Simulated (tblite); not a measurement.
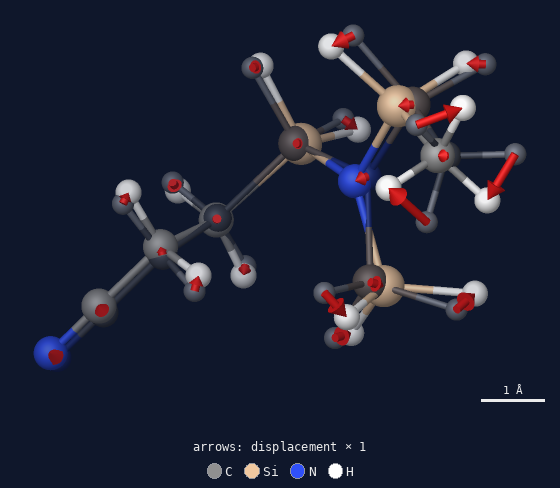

This is a relaxation of C4H14N2Si3. The starting structure is drawn faded, the final one solid; red arrows show the displacements, at their true length. The two geometries are superimposed by the best rigid fit.

Style: ball-and-stick. Shown from a free direction.

All numbers below come from tblite, GFN2-xTB geometry optimisation, gas phase. 

Q: Which element moves most?

A: Hydrogen: up to 1.09 Å, against 0.38 Å for nitrogen.

Q: What did the optimiser do to the structure, and how much energy did it gain?

A: The largest move after the best rigid fit is that of an H atom, 1.09 Å. By element the largest moves are H 1.09 Å, N 0.38 Å, Si 0.29 Å, C 0.26 Å. Near-neighbour distances that change, for instance: C–Si 1.834 → 1.902 Å, C–Si 1.847 → 1.890 Å, C–C 1.479 → 1.439 Å, C–H 1.129 → 1.090 Å. Bond angles that change, for instance: N–Si–C 117.6° → 111.1°, C–C–H 116.2° → 109.9°, H–C–H 113.5° → 107.6°. Among other motions, groups turn about C–Si by about 55°. Over 175 geometry steps the energy falls by 0.578 eV.

Cost: a run of the GFN2-xTB geometry optimisation behind this (23 atoms in its input) needed 4 s of wall time on one thread of Intel Xeon, with a peak memory of 0.18 GiB. The host was shared with other jobs, which can slow a run.
